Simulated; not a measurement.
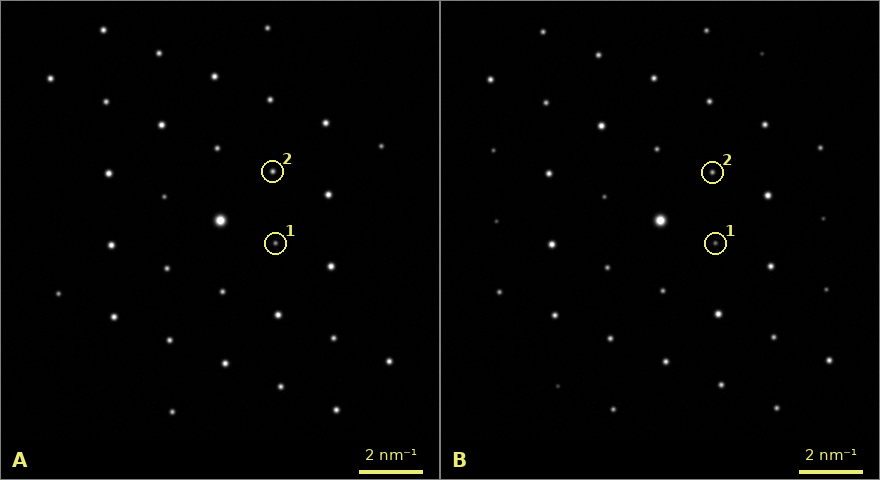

Kinematic electron diffraction patterns (300 kV, B = 0.5 Å², same scale) along [101] of the run's own cell, for the start and the end of one relaxation of LiBr3 with DFT PBE, scalar-relativistic, plane waves, PAW. k mesh 6×6×6. The start is a generated model structure, and the relaxation ends in the nearest stationary point of its symmetry, not necessarily the ground state. Spot 1 is 0 -1 0 and spot 2 is 1 -1 -1 in both.

Start structure:

```
CELL_PARAMETERS angstrom
5.98268 0.00000 0.00000
-2.99134 5.18115 0.00000
0.00000 0.00000 7.99394
ATOMIC_POSITIONS crystal
Li 0.33333 0.66667 0.25000
Li 0.66667 0.33333 0.75000
Br 0.88518 0.21854 0.25000
Br 0.66664 0.88518 0.75000
Br 0.78146 0.66664 0.25000
Br 0.11482 0.78146 0.75000
Br 0.33336 0.11482 0.25000
Br 0.21854 0.33336 0.75000
```

Question: Which pattern belongs to the start structure, and which to the relaxed one?

Answer: A is the start: its cell gives d(1) = 5.181 Å, d(2) = 4.348 Å and an angle of 65.2°. B is the relaxed structure, with d(1) = 5.191 Å (+0.2 %), d(2) = 4.401 Å (+1.2 %) and 64.9°.

Question: Name reflections whose intensity changes strongly on relaxation.

Answer: 0 3 0, 1 -3 -1 come into sight; 1 0 -1 goes from 26 to 15 % of the strongest spot; 0 2 0 goes from 100 to 60 % of the strongest spot.

Question: Summarise the relaxation behind the change.

Answer: The volume changed by +4.2 % to 32.27 Å³ an atom; with the mean shift removed, the atoms moved by up to 0.08 Å relative to the cell; the space group stayed P6_3/m (No. 176); the free energy fell by 5.1 meV an atom. Relaxed cell: a = 5.994 Å, b = 5.994 Å, c = 8.296 Å, α = 90.00°, β = 90.00°, γ = 120.00°.

The PBE cell relaxation behind this (8 atoms in its input) took 2 min of wall time on one thread of Arm Neoverse V2, with a peak memory of 0.55 GiB. Command: `dft run input.yaml --threads 1 --pin off --max-ram 2560MiB --backend cpu --events-out ev --progress --plain --runs-dir out`. The host was shared with other jobs. The program was a development build.
